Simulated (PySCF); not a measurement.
C₆H₁₀ClNSi

| atom | x (Å) | y (Å) | z (Å) |
| --- | --- | --- | --- |
| C | 3.0459 | -0.7878 | -0.8135 |
| N | 2.2480 | -0.3101 | 0.0251 |
| C | 0.9120 | 0.0100 | -0.3298 |
| C | 0.4783 | 1.2978 | 0.2972 |
| C | -0.7756 | 1.7247 | 0.2413 |
| C | -1.8613 | 0.9186 | -0.4064 |
| C | -1.9839 | -0.4655 | 0.2554 |
| Si | -0.3011 | -1.3588 | 0.2959 |
| Cl | 0.1821 | -1.9411 | 2.1563 |
| H | 2.8003 | -0.9715 | -1.8672 |
| H | 4.0441 | -1.0406 | -0.4894 |
| H | 0.7762 | 0.0719 | -1.4273 |
| H | 1.2484 | 1.8597 | 0.8029 |
| H | -1.0521 | 2.6684 | 0.6870 |
| H | -1.6332 | 0.7834 | -1.4683 |
| H | -2.8150 | 1.4440 | -0.3368 |
| H | -2.3590 | -0.3320 | 1.2712 |
| H | -2.7322 | -1.0514 | -0.2777 |
| H | -0.2318 | -2.5105 | -0.6081 |

Geometry: GFN2-xTB.

Theory: PySCF 2.14.0, PBE0/pcSseg-1, SCF density, gas phase, non-relativistic.

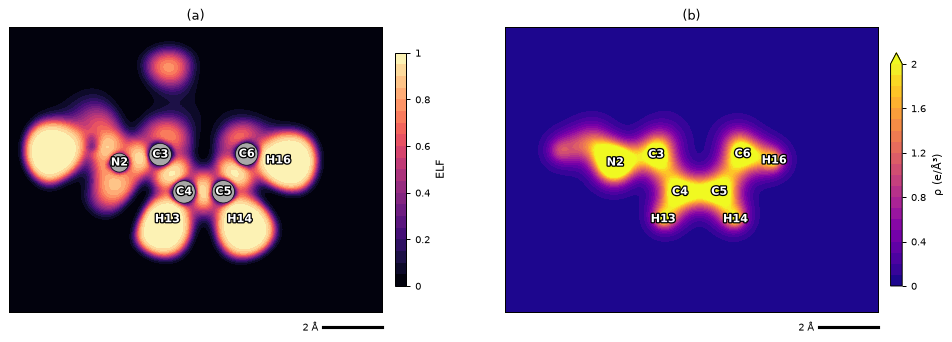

Figure 1. (a) ELF; (b) electron density on the plane of atoms C3, C4 and H13. Grey discs cover the atomic cores in the ELF map.

> What does the map show?

The section cuts through N, C and H sites. C–C (1.33 Å): ρ is about 2.3 e/Å³ halfway; the ELF peaks at about 0.95 between the atoms: a multiple bond. C–H (1.08 Å): ρ is about 2 e/Å³ halfway; the ELF climbs to about 1 towards the hydrogen, as it does in any bond to H; an ordinary covalent bond to hydrogen. C–N (1.42 Å): ρ at the midpoint is about 2.1 e/Å³; the ELF peaks at about 0.95 between the atoms, as expected for a shared electron pair. C–C (1.50 Å): ρ is about 1.7 e/Å³ halfway; the ELF peaks at about 0.95 between the atoms; a shared electron pair. The ELF also peaks beside N2, away from the bonds: lone-pair regions.

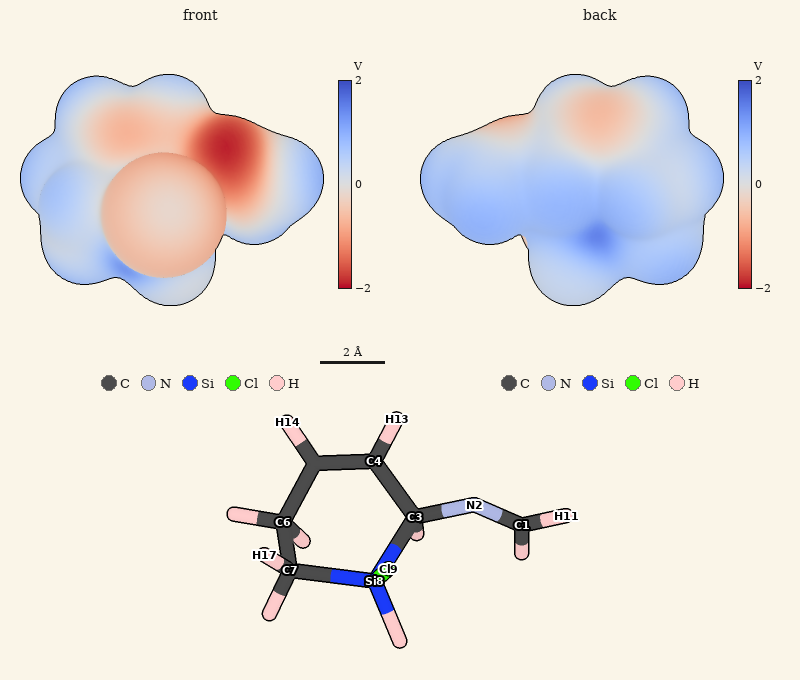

Figure 2. The molecular electrostatic potential painted on the density surface at 0.002 e/bohr³, seen from the front and from behind; the colour scale runs from red (negative) to blue (positive). The bare structure is drawn below in the same view.

> Describe the electrostatic potential map.

The most negative region (about −1.8 V) lies over N2, the most positive (about +1.3 V) over Si8. N2 is a likely acceptor of a hydrogen bond.

Run time: the PBE0/pcSseg-1 NMR shielding run behind this (19 atoms in its input) took 2.3 min of wall time on one thread of Intel Xeon at 2.5 GHz, with a peak memory of 1 GiB. The host was shared with other jobs, which can slow a run.
